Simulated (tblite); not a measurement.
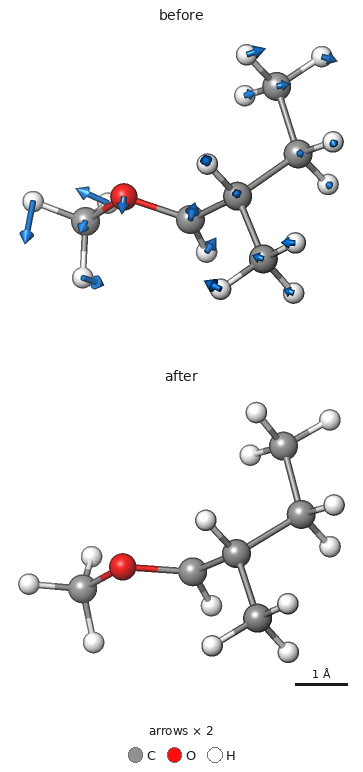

The structure of C6H13O (multiplicity 2) before (top) and after (bottom) a relaxation, at one scale. The blue arrows give the displacements, 2 times their true length.

A ball-and-stick model, seen at a tilt.

Level of theory: GFN2-xTB geometry optimisation, gas phase in tblite. 

Describe what moved and what it gained.

Answer. The atom that moves furthest after the best rigid fit is an H atom (0.52 Å). Largest moves by element: H 0.52 Å, C 0.21 Å, O 0.18 Å. Among the contacts that change: C–C 1.516 → 1.541 Å, C–O 1.421 → 1.400 Å, C–C 1.503 → 1.484 Å, C–H 1.106 → 1.094 Å. Bond angles that change, for instance: C–O–C 112.7° → 115.7°, C–C–H 123.8° → 121.0°, H–C–H 111.3° → 108.6°. The energy falls by 0.080 eV in 110 geometry steps.

Run time: the GFN2-xTB geometry optimisation behind this (20 atoms in its input) needed 0.98 s on one thread of Arm Neoverse N1, with a peak memory of 0.18 GiB. The host was shared with other jobs.
